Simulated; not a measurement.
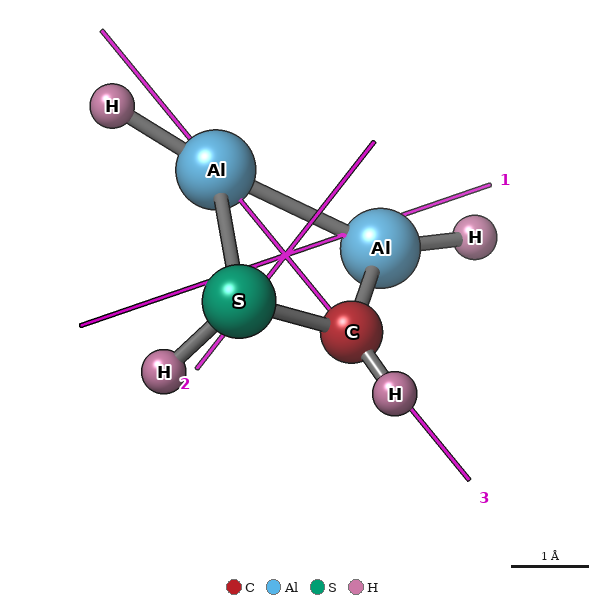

The three principal axes of inertia are drawn and numbered. Atoms fade into the background with distance from the viewer. The computed structure is the end point of a PBE-D4/def2-SVP optimisation. No frequency run is at hand to confirm it as a minimum. Masses are those of the most abundant isotopes; constants are for the rigid equilibrium geometry.

Which line is the a axis (least moment of inertia), which b and which c?

Answer. a is line 1, b is line 3, c is line 2; the moments are 111, 160, 267 u Å².

Classify the rotor and give the rotational constants (MHz).

Answer. An asymmetric top (C1): A = 4569, B = 3156, C = 1890 MHz. Ray's parameter κ is −0.05, midway between the limits.

The calculation behind this (8 atoms in its input) took 18 s on 2 threads of Intel Xeon Platinum 8259CL. The host was shared, so the time is rough. The program was a development build.
